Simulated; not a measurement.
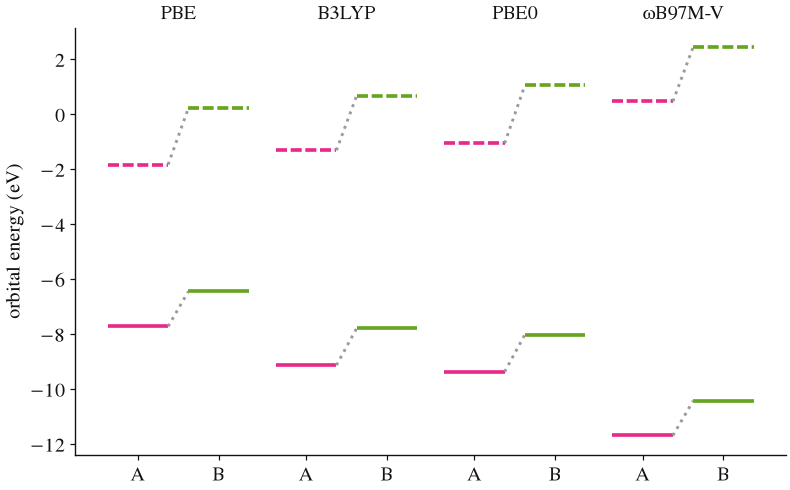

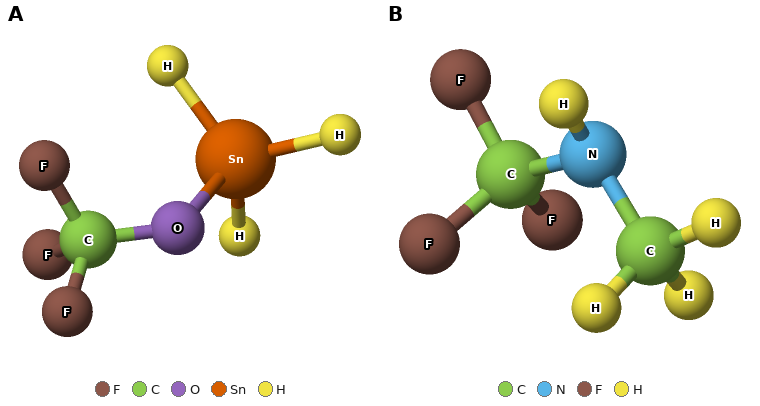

One change: A, CH₃F₃OSn (SMILES FC(F)(F)[O][SnH3]), becomes B, C₂H₄F₃N (SMILES CNC(F)(F)F). SnH₃O (bound through O) on C is replaced by CH₄N (bound through N). HOMO (solid) and LUMO (dashed) computed in def2-TZVPP at PBE0-D4/def2-TZVP geometries, both minima by their frequencies, gas phase. Empty levels above zero depend strongly on the basis.

> What does the change do to HOMO and LUMO?

PBE: the HOMO rises by 1.27 eV, the LUMO rises by 2.05 eV, and the separation goes from 5.89 to 6.66 eV. B3LYP: the HOMO rises by 1.34 eV, the LUMO rises by 1.98 eV, and the separation goes from 7.82 to 8.46 eV. PBE0: the HOMO rises by 1.35 eV, the LUMO rises by 2.11 eV, and the separation goes from 8.31 to 9.07 eV. ωB97M-V: the HOMO rises by 1.26 eV, the LUMO rises by 1.97 eV, and the separation goes from 12.16 to 12.87 eV.

> Do the functionals agree on the effect?

They agree on the direction for both levels; the HOMO shift lies between 1.26 and 1.35 eV and the LUMO shift between 1.97 and 2.11 eV, while the separations themselves differ by up to 6.3 eV between functionals.

Caveats: core potentials past krypton; spin-orbit coupling is left out, and with Sn it can shift these values.
